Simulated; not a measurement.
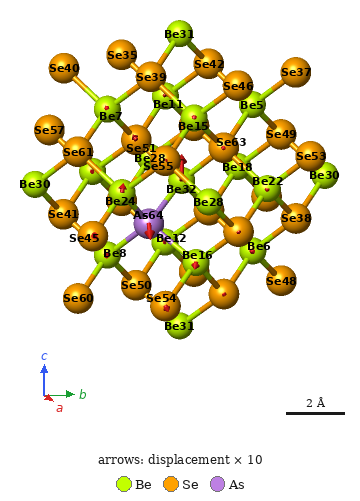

A relaxation of a defect cell of composition Be$_{32}$Se$_{31}$As. The starting structure is drawn; red arrows show the displacements, magnified 10 times.

Style: ball-and-stick. Shown: the atoms within 5.8 Å of the atom that moves most (axes of the cell of the calculation), slightly off an axis.

The atoms of the start lie slightly off their symmetric places, so part of the fall in energy undoes that.

These are results of DFT, HSE06, PAW, plane waves, not measurements. (plane-wave cutoff 420 eV; k-point mesh 1 × 1 × 1; mesh shifted by (0.25, 0.25, 0.25); collinear spin; atoms relaxed in a fixed cell; force threshold 0.03 eV/Å; at most 80 steps)

Which element moves most?

Beryllium: up to 0.11 Å, against 0.07 Å for arsenic.

Describe the change and its energy.

The atom that moves furthest is a Be atom (0.11 Å roughly along [−1 0 1]). Largest moves by element: Be 0.11 Å, As 0.07 Å, Se 0.03 Å. The lattice vectors keep their values. Some distances before and after: As–Be 2.304 → 2.450 Å, Be–Se 2.246 → 2.195 Å, As–Be 2.233 → 2.202 Å, As–Be 2.174 → 2.195 Å. Among the angles between lasting bonds that change: Se–Be–As 110.4° → 106.0°, Be–As–Be 108.7° → 104.8°, Se–Be–Se 109.2° → 112.6°. Over 6 geometry steps the energy falls by 32.3 meV per cell of the calculation. Largest force component: 0.24 eV/Å at the start, 0.026 eV/Å at the end. Cost: 2.7 min on 1 × NVIDIA GB300 Max-Q with 8 threads of Arm Neoverse-V2, peak memory 4.3 GiB.
